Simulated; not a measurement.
# Si64O defect cell: relaxing the atoms and nudged elastic band, part 3 of 3

Aim: for Si64O defect cell, 3 runs in a chain (relaxing the atoms and nudged elastic band).

DFT PBE, scalar-relativistic, plane waves, PAW.

## (6) More of the same log

Output, continued, cut to the lines that bear on the results:

```text
SCF iter   8: F=—  HF=-41258.174390 eV  |F-HF|=—  |Δ(HF+E_count)|=   3.54e-5  Δρ=2.57e-5  dr2=2.03e-5  ethr=1.53e-7  ⟨swp⟩=2.0  Hψ=805  notcnv=0  defer=189
[...]
SCF iter  11: F=-41258.173317 eV  HF=-41258.173317 eV  |F-HF|=7.47e-9  |Δ(HF+E_count)|=   7.82e-8  Δρ=6.27e-7  dr2=1.84e-8  ethr=3.82e-11  ⟨swp⟩=5.0  Hψ=1695  notcnv=0
[...]
    - { symbol: Si, position: [0.8758230807054552, 0.37419415259557437, 0.12372137956514957] }
    - { symbol: Si, position: [0.8766668304839746, 0.3733710254863522, 0.6266289686036663] }
    - { symbol: Si, position: [0.8739126201710529, 0.8757782631347241, 0.12422172658614802] }
    - { symbol: Si, position: [0.8758230912738385, 0.8762786157126512, 0.6258058366266529] }
    - { symbol: O, position: [0.6168200363320316, 0.4999999564868748, 0.4999999564868751] }
```

It took 12 min on 8 threads of Intel Xeon 6975P-C (Granite Rapids), shared host; peak memory 12 GiB.

## (7) The band, image by image

The 7 inner images lie between the fixed ends 0 and 8. Energy is taken from image 0, and the path length is the program's own coordinate along the band.

| image | path (Å) | energy (eV) | Si45–O65 (Å) | Si40–O65 (Å) | Si8–Si45 (Å) | Si8–Si40 (Å) | O65 x y z (Å) | band force (eV/Å) |
| --- | --- | --- | --- | --- | --- | --- | --- | --- |
| 0 | 0.000 | 0.0000 | 2.85 | 1.64 | 2.32 | 3.16 | 6.48 5.92 5.92 | - |
| 1 | 0.311 | 0.0899 | 2.65 | 1.64 | 2.33 | 3.11 | 6.56 5.82 5.82 | 0.008 |
| 2 | 0.621 | 0.4559 | 2.39 | 1.66 | 2.37 | 3.01 | 6.63 5.71 5.71 | 0.006 |
| 3 | 0.932 | 1.2572 | 2.13 | 1.73 | 2.50 | 2.86 | 6.69 5.58 5.58 | 0.013 |
| 4* | 1.243 | 2.1289 | 1.90 | 1.90 | 2.70 | 2.70 | 6.70 5.43 5.43 | 0.007 |
| 5 | 1.553 | 1.2572 | 1.73 | 2.13 | 2.86 | 2.50 | 6.69 5.29 5.29 | 0.013 |
| 6 | 1.864 | 0.4559 | 1.66 | 2.39 | 3.01 | 2.37 | 6.63 5.15 5.15 | 0.006 |
| 7 | 2.175 | 0.0899 | 1.64 | 2.65 | 3.11 | 2.33 | 6.56 5.04 5.04 | 0.008 |
| 8 | 2.485 | 0.0000 | 1.64 | 2.85 | 3.16 | 2.32 | 6.48 4.94 4.94 | - |

The star marks the climbing image.

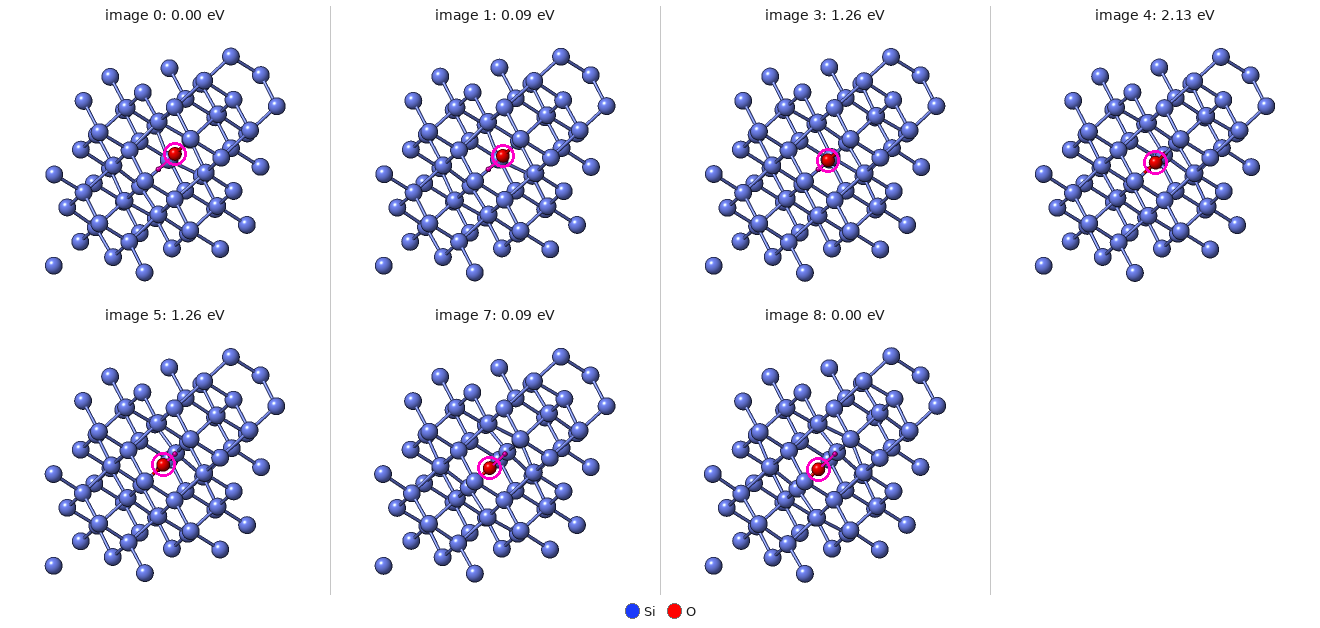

Snapshots along the band, viewed slightly off an axis. Ringed: O65. The magenta line is the track of the ringed atom over the whole band, with dots at its ends. Each atom of the cell is drawn once, at one copy chosen for all pictures, so bonds across the cell's faces may be missing; the others are paled. Sticks join atoms closer than a bonding distance in each image.

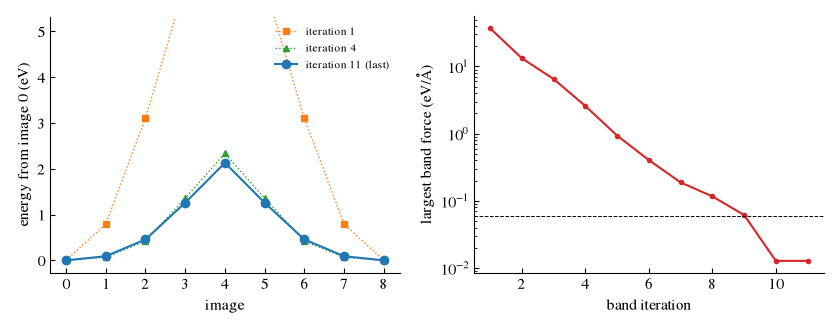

Left: energy of each image for early iterations and the last one (lines only join the points; early values far above the last band run off the scale). Right: the largest band force by iteration, with the threshold dashed.

The top of the band by iteration:

| iteration | highest image above image 0 (eV) | largest band force (eV/Å) |
| --- | --- | --- |
| 1 | 7.4890 | 37.214 |
| 2 | 3.7286 | 13.292 |
| 3 | 2.8200 | 6.526 |
| 4 | 2.3333 | 2.588 |
| 5 | 2.1664 | 0.938 |
| 6 | 2.1392 | 0.404 |
| 7 | 2.1343 | 0.188 |
| 8 | 2.1303 | 0.117 |
| 9 | 2.1291 | 0.061 |
| 10 | 2.1289 | 0.013 |
| 11 | 2.1289 | 0.013 |

Positions (Å) of images 0, 4, 8:

```xyz
65
Lattice="10.862 0.000 0.000 0.000 10.862 0.000 0.000 0.000 10.862" Properties=species:S:1:pos:R:3 pbc="T T T" image=0 dE=0.0000
Si   -0.005    0.005    0.005
Si    0.032    0.041    5.421
Si    0.032    5.421    0.041
Si   -0.014    5.439    5.439
Si    5.432   -0.026   -0.026
Si    5.423    0.006    5.431
Si    5.423    5.431    0.006
Si    5.234    5.179    5.179
Si   -0.020    2.714    2.714
Si   -0.022    2.729    8.124
Si   -0.022    8.124    2.729
Si    0.030    8.172    8.172
Si    5.382    2.595    2.595
Si    5.437    2.737    8.135
Si    5.437    8.135    2.737
Si    5.419    8.174    8.174
Si    2.697   -0.026    2.705
Si    2.725    0.011    8.141
Si    2.681    5.408    2.690
Si    2.705    5.433    8.141
Si    8.141    0.001    2.731
Si    8.150    0.027    8.158
Si    8.106    5.422    2.739
Si    8.256    5.478    8.282
Si    2.697    2.705   -0.026
Si    2.681    2.690    5.408
Si    2.725    8.141    0.011
Si    2.705    8.141    5.433
Si    8.141    2.731    0.001
Si    8.106    2.739    5.422
Si    8.150    8.158    0.027
Si    8.256    8.282    5.478
Si    1.350    1.359    1.359
Si    1.359    1.368    6.791
Si    1.359    6.791    1.368
Si    1.347    6.795    6.795
Si    6.803    1.300    1.300
Si    6.782    1.364    6.787
Si    6.782    6.787    1.364
Si    7.060    7.007    7.007
Si    1.329    4.073    4.073
Si    1.342    4.074    9.491
Si    1.342    9.491    4.074
Si    1.385    9.523    9.523
Si    6.722    3.918    3.918
Si    6.792    4.099    9.505
Si    6.792    9.505    4.099
Si    6.805    9.505    9.505
Si    4.049    1.330    4.057
Si    4.090    1.365    9.495
Si    4.005    6.781    4.025
Si    4.071    6.781    9.504
Si    9.488    1.375    4.090
Si    9.506    1.380    9.513
Si    9.468    6.792    4.107
Si    9.590    6.828    9.599
Si    4.049    4.057    1.330
Si    4.005    4.025    6.781
Si    4.090    9.495    1.365
Si    4.071    9.504    6.781
Si    9.488    4.090    1.375
Si    9.468    4.107    6.792
Si    9.506    9.513    1.380
Si    9.590    9.599    6.828
O     6.483    5.924    5.924
65
Lattice="10.862 0.000 0.000 0.000 10.862 0.000 0.000 0.000 10.862" Properties=species:S:1:pos:R:3 pbc="T T T" image=4 dE=2.1289
Si    0.003    0.000    0.000
Si   -0.007    0.000    5.431
Si   -0.007    5.431    0.000
Si   -0.012    5.431    5.431
Si    5.444    0.000    0.000
Si    5.427    0.000    5.431
Si    5.427    5.431    0.000
Si    4.988    5.431    5.431
Si    0.000    2.713    2.713
Si    0.007    2.697    8.165
Si    0.007    8.165    2.697
Si    0.000    8.149    8.149
Si    5.445    2.784    2.784
Si    5.448    2.706    8.156
Si    5.448    8.156    2.706
Si    5.445    8.078    8.078
Si    2.733    0.013    2.716
Si    2.733   -0.013    8.146
Si    2.670    5.427    2.678
Si    2.670    5.435    8.184
Si    8.136    0.008    2.708
Si    8.136   -0.008    8.154
Si    8.184    5.445    2.676
Si    8.184    5.417    8.186
Si    2.733    2.716    0.013
Si    2.670    2.678    5.427
Si    2.733    8.146   -0.013
Si    2.670    8.184    5.435
Si    8.136    2.708    0.008
Si    8.184    2.676    5.445
Si    8.136    8.154   -0.008
Si    8.184    8.186    5.417
Si    1.365    1.358    1.358
Si    1.345    1.329    6.801
Si    1.345    6.801    1.329
Si    1.346    6.786    6.786
Si    6.767    1.381    1.381
Si    6.790    1.348    6.786
Si    6.790    6.786    1.348
Si    6.920    6.766    6.766
Si    1.346    4.076    4.076
Si    1.345    4.061    9.533
Si    1.345    9.533    4.061
Si    1.365    9.504    9.504
Si    6.920    4.096    4.096
Si    6.790    4.076    9.514
Si    6.790    9.514    4.076
Si    6.767    9.481    9.481
Si    4.083    1.376    4.083
Si    4.080    1.352    9.510
Si    3.963    6.870    3.992
Si    4.083    6.779    9.486
Si    9.513    1.344    4.064
Si    9.492    1.349    9.513
Si    9.522    6.806    4.056
Si    9.513    6.798    9.518
Si    4.083    4.083    1.376
Si    3.963    3.992    6.870
Si    4.080    9.510    1.352
Si    4.083    9.486    6.779
Si    9.513    4.064    1.344
Si    9.522    4.056    6.806
Si    9.492    9.513    1.349
Si    9.513    9.518    6.798
O     6.700    5.431    5.431
65
Lattice="10.862 0.000 0.000 0.000 10.862 0.000 0.000 0.000 10.862" Properties=species:S:1:pos:R:3 pbc="T T T" image=8 dE=0.0000
Si   -0.005   -0.005   -0.005
Si    0.032   -0.041    5.441
Si    0.032    5.441   -0.041
Si   -0.014    5.423    5.423
Si    5.432    0.026    0.026
Si    5.423   -0.006    5.431
Si    5.423    5.431   -0.006
Si    5.234    5.683    5.683
Si    0.030    2.690    2.690
Si   -0.022    2.738    8.133
Si   -0.022    8.133    2.738
Si   -0.020    8.148    8.148
Si    5.419    2.688    2.688
Si    5.437    2.727    8.125
Si    5.437    8.125    2.727
Si    5.382    8.267    8.267
Si    2.725   -0.011    2.721
Si    2.697    0.026    8.157
Si    2.705    5.429    2.721
Si    2.681    5.454    8.172
Si    8.150   -0.027    2.704
Si    8.141   -0.001    8.131
Si    8.256    5.384    2.580
Si    8.106    5.440    8.123
Si    2.725    2.721   -0.011
Si    2.705    2.721    5.429
Si    2.697    8.157    0.026
Si    2.681    8.172    5.454
Si    8.150    2.704   -0.027
Si    8.256    2.580    5.384
Si    8.141    8.131   -0.001
Si    8.106    8.123    5.440
Si    1.385    1.339    1.339
Si    1.342    1.371    6.788
Si    1.342    6.788    1.371
Si    1.329    6.789    6.789
Si    6.805    1.357    1.357
Si    6.792    1.357    6.763
Si    6.792    6.763    1.357
Si    6.722    6.944    6.944
Si    1.347    4.067    4.067
Si    1.359    4.071    9.494
Si    1.359    9.494    4.071
Si    1.350    9.503    9.503
Si    7.060    3.855    3.855
Si    6.782    4.075    9.498
Si    6.782    9.498    4.075
Si    6.803    9.562    9.562
Si    4.071    1.358    4.081
Si    4.090    1.367    9.497
Si    4.005    6.837    4.081
Si    4.049    6.805    9.532
Si    9.590    1.263    4.034
Si    9.506    1.349    9.482
Si    9.468    6.755    4.070
Si    9.488    6.772    9.487
Si    4.071    4.081    1.358
Si    4.005    4.081    6.837
Si    4.090    9.497    1.367
Si    4.049    9.532    6.805
Si    9.590    4.034    1.263
Si    9.468    4.070    6.755
Si    9.506    9.482    1.349
Si    9.488    9.487    6.772
O     6.483    4.938    4.938
```

## (8) Summary of results

This closing draws on all 3 parts.

```
step  energy above the lowest (eV)  gap on the mesh (eV)  time
   2                         0.000                  1.05  51 s
   3                         0.000                  1.05  50 s
```

```
                    quantity                  value
            barrier forwards               2.129 eV
           barrier backwards               2.129 eV
second end relative to first               0.000 eV
               highest image  4 of 0 to 8, climbing
             band iterations                     11
lowest curvatures at the top  -33.46 and 0.22 eV/Å²
```

The top lies 2.13 eV above the first end, or 82 kT at room temperature; with a typical attempt rate of 10^13 per second that is roughly 10^-23 events a second. The two ends lie within 1 meV of each other. The test of curvatures at the top gave "unresolved", so the point may be no simple saddle.

These are semilocal Kohn-Sham gaps, which aren't the measured quantity. Such gaps usually fall short of the measured ones.
